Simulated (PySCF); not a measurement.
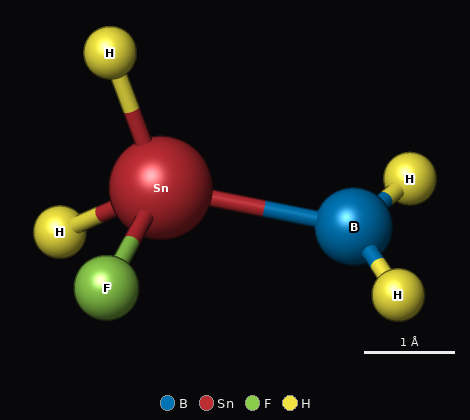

*The starting structure (ball-and-stick view, seen at a tilt). Sticks mark near contacts.*

**SnBH$_{4}$F: geometry relaxation**

The run: geometry relaxation of SnBH$_{4}$F, SMILES [BH2][SnH2][F]. Method and program: RKS PBE0-D4/def2-TZVP, density fitting (PySCF 2.14.0).

Input
```python
import json, numpy as np
from pyscf import gto, scf, dft, mp, cc
EV, BOHR = 27.211386245988, 0.529177210903
mol = gto.M(atom="""
B -1.075390 0.430820 -0.824090
Sn 0.649150 -0.054680 0.442870
F 0.470180 -1.965840 0.832360
H -1.832730 -0.406710 -1.099250
H -1.225200 1.514380 -1.215910
H 0.786050 0.529640 2.023700
H 2.227940 -0.047610 -0.159670
""", basis="def2-tzvp", ecp={"Sn": "def2-svp"}, charge=0, spin=0, max_memory=4335, verbose=0)
def mean_field(mol, dm=None):
    mf = dft.RKS(mol, xc="pbe0").density_fit()
    mf.conv_tol = 1e-9; mf.grids.level = 4
    mf.kernel(dm0=dm)
    if not mf.converged: mf = mf.newton().run(mf.mo_coeff, mf.mo_occ)
    assert mf.converged
    return mf
def d4(mol):
    from pyscf.dispersion.dftd4 import DFTD4Dispersion
    real = gto.M(atom=[(mol.atom_pure_symbol(i), mol.atom_coord(i)) for i in range(7)], unit='B', charge=mol.charge, spin=None, basis='def2-svp', verbose=0)
    r = DFTD4Dispersion(real, xc="pbe0", atm=True).get_dispersion(grad=True); return r["energy"], r["gradient"]
def energy_and_gradient(mol, dm=None):
    mf = mean_field(mol, dm); e, g = d4(mol)
    return mf, (mf.e_tot + e) * EV, (mf.nuc_grad_method().kernel()[:7] + g) * EV / BOHR
out = {}
# rational-function steps on a BFGS-updated Hessian; the first Hessian (eV/A^2) comes from GFN2-xTB
H = np.load("h0.npy"); x = mol.atom_coords(unit="A").ravel(); dm = old = None; trust = 0.2; steps = []
for it in range(90):
    mol.set_geom_(x.reshape(-1, 3), unit="A"); mf, e, g = energy_and_gradient(mol, dm); g = g.ravel(); dm = mf.make_rdm1()
    print(f"relax step {it + 1}: E = {e:.6f} eV, largest force component {abs(g).max():.4f} eV/A", flush=True); steps.append([e, x.reshape(-1, 3).tolist(), (-g).reshape(-1, 3).tolist()])
    if abs(g).max() < 0.008: out['converged'] = True; break
    if old is not None:
        s, z = x - old[0], g - old[1]
        if s @ z > 1e-8: H = H + np.outer(z, z) / (s @ z) - np.outer(H @ s, H @ s) / (s @ H @ s)
        trust = max(0.03, trust / 2) if e > old[2] + 1e-4 else min(0.35, trust * 1.3)
    w, V = np.linalg.eigh(H); w = np.maximum(abs(w), 0.08); f = V.T @ g; M = np.diag(np.append(w, 0.0)); M[-1, :-1] = M[:-1, -1] = f
    dx = V @ (-f / (w - np.linalg.eigvalsh(M)[0])); big = np.linalg.norm(dx.reshape(-1, 3), axis=1).max(); dx *= min(1, trust / big)
    old = (x, g, e); x = x + dx
out.update(energy=e, forces=steps[-1][2], positions=steps[-1][1], steps=steps)
out['s2'] = mf.spin_square()[0]; out['nelec'] = mol.nelec
print(f"Total energy {out['energy']:.6f} eV, <S^2> {out['s2']:.4f}")
json.dump(out, open("out.json", "w"), default=float)
```

Machine: 2 threads of Intel Xeon @ 2.60GHz, 23 GiB of memory available, shared host.

Run as:
```bash
OMP_NUM_THREADS=2 python run.py
```

Log
```
relax step 1: E = -9286.962738 eV, largest force component 0.9241 eV/A
relax step 2: E = -9287.036873 eV, largest force component 0.4445 eV/A
relax step 3: E = -9287.047103 eV, largest force component 0.0983 eV/A
relax step 4: E = -9287.048020 eV, largest force component 0.0447 eV/A
relax step 5: E = -9287.048070 eV, largest force component 0.0435 eV/A
relax step 6: E = -9287.048116 eV, largest force component 0.0041 eV/A
```

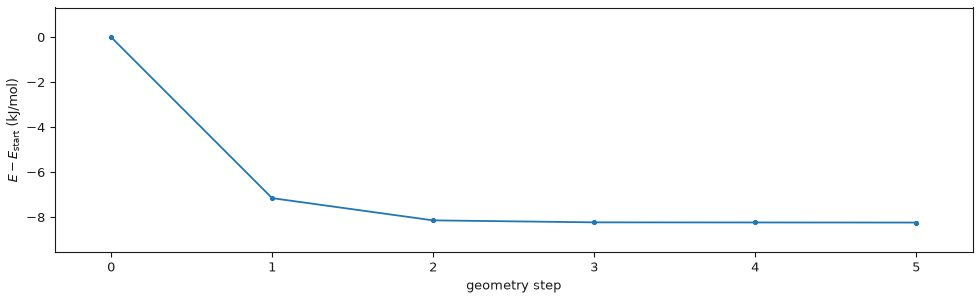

*Progress of the relaxation, step by step (the first geometry is step 0 here and step 1 in the log).*

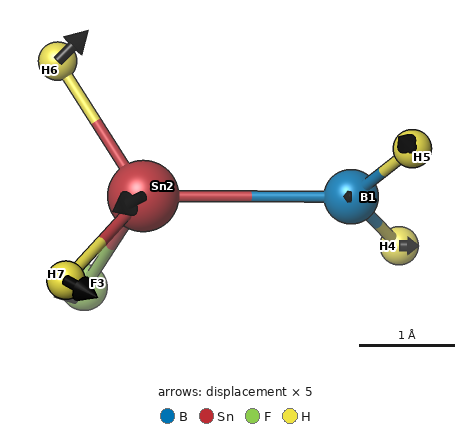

*The starting structure with the displacements as black arrows, magnified 5 times (ball-and-stick view, seen at a tilt). The two geometries are laid on each other by the best rigid fit.*

After 5 geometry steps the energy has fallen by 8.24 kJ/mol. Largest force component: 0.92 eV/Å at the start, 0.0041 eV/Å at the end. The atom that moves furthest after the best rigid fit is H6 (0.094 Å). By element the largest moves are H 0.094 Å, Sn 0.091 Å, F 0.076 Å, B 0.018 Å. Among the contacts that change: B1–Sn2 2.194 → 2.240 Å, B1–H4 1.162 → 1.192 Å, Sn2–F3 1.959 → 1.935 Å, Sn2–H6 1.691 → 1.708 Å. Among the angles that change: B1–Sn2–H6 121.8° → 115.8°, H6–Sn2–H7 104.8° → 110.0°, F3–Sn2–H6 99.1° → 103.3°. (Atoms are counted from 1 in the order of the input.)

```
Total energy -9287.048116 eV, <S^2> 0.0000
```

Trajectory as extended XYZ (Å, eV, eV/Å), 6 frames, from step=1 to step=6
```
7
Properties=species:S:1:pos:R:3:forces:R:3 step=1 energy=-9286.96274
B    -1.0754    0.4308   -0.8241    0.3155   0.0400   0.1899
Sn    0.6492   -0.0547    0.4429    0.3359  -0.9241   0.4873
F     0.4702   -1.9658    0.8324   -0.0551   0.2935  -0.1165
H    -1.8327   -0.4067   -1.0993   -0.4713  -0.5364  -0.1641
H    -1.2252    1.5144   -1.2159   -0.1524   0.7259  -0.2929
H     0.7861    0.5296    2.0237   -0.1503   0.2642   0.1892
H     2.2279   -0.0476   -0.1597    0.1773   0.1352  -0.2923
7
Properties=species:S:1:pos:R:3:forces:R:3 step=2 energy=-9287.03687
B    -1.0637    0.4318   -0.8178    0.0297  -0.1022   0.0520
Sn    0.6742   -0.1483    0.4853    0.2595   0.4445   0.0514
F     0.4862   -2.0285    0.8607    0.0020  -0.1499   0.0412
H    -1.8631   -0.3983   -1.1222   -0.0017   0.0097  -0.0056
H    -1.2003    1.5497   -1.2073    0.0291   0.0352   0.0084
H     0.7253    0.5983    2.0491   -0.0303  -0.1713  -0.2705
H     2.2405   -0.0109   -0.2449   -0.2891  -0.0677   0.1231
7
Properties=species:S:1:pos:R:3:forces:R:3 step=3 energy=-9287.04710
B    -1.0479    0.4578   -0.8137   -0.0427  -0.0100  -0.0254
Sn    0.6772   -0.1449    0.4865   -0.0983  -0.0306  -0.0604
F     0.4573   -2.0342    0.8437   -0.0026  -0.0151   0.0015
H    -1.8586   -0.3600   -1.1327    0.0511   0.0555   0.0190
H    -1.1690    1.5855   -1.1926    0.0189  -0.0560   0.0271
H     0.7149    0.5401    2.0448    0.0047   0.0409   0.0675
H     2.2194   -0.0654   -0.2313    0.0672   0.0144  -0.0310
7
Properties=species:S:1:pos:R:3:forces:R:3 step=4 energy=-9287.04802
B    -1.0547    0.4459   -0.8157   -0.0117  -0.0006  -0.0082
Sn    0.6709   -0.1465    0.4814    0.0077  -0.0443   0.0166
F     0.4690   -2.0385    0.8476    0.0058   0.0447  -0.0075
H    -1.8657   -0.3676   -1.1326    0.0017   0.0082  -0.0011
H    -1.1692    1.5723   -1.1934    0.0023  -0.0062   0.0038
H     0.7095    0.5535    2.0399   -0.0012  -0.0029  -0.0060
H     2.2170   -0.0496   -0.2398   -0.0059  -0.0002   0.0015
7
Properties=species:S:1:pos:R:3:forces:R:3 step=5 energy=-9287.04807
B    -1.0574    0.4435   -0.8174   -0.0048  -0.0020  -0.0024
Sn    0.6671   -0.1533    0.4795    0.0166   0.0435  -0.0009
F     0.4701   -2.0411    0.8484   -0.0058  -0.0424   0.0071
H    -1.8706   -0.3653   -1.1397   -0.0010   0.0020  -0.0014
H    -1.1677    1.5720   -1.1893   -0.0003   0.0002  -0.0004
H     0.7057    0.5495    2.0367   -0.0013  -0.0018  -0.0031
H     2.2126   -0.0532   -0.2428   -0.0044  -0.0009   0.0006
7
Properties=species:S:1:pos:R:3:forces:R:3 step=6 energy=-9287.04812
B    -1.0579    0.4445   -0.8181   -0.0008  -0.0025   0.0003
Sn    0.6661   -0.1564    0.4795   -0.0028   0.0031  -0.0038
F     0.4652   -2.0462    0.8457   -0.0009  -0.0013  -0.0005
H    -1.8724   -0.3625   -1.1427    0.0037   0.0041   0.0012
H    -1.1664    1.5739   -1.1882    0.0005  -0.0034   0.0011
H     0.7043    0.5439    2.0374   -0.0001  -0.0006   0.0005
H     2.2112   -0.0582   -0.2429   -0.0009  -0.0008   0.0004
```

Results in brief

| quantity | value |
| --- | --- |
| outcome | converged |
| total energy | −9287.0481 eV |
| largest force (length of the vector) at the end | 0.006 eV/Å |
| wall time | 63 s (CPU time 1.9 min) |
| peak memory | 1.3 GiB |
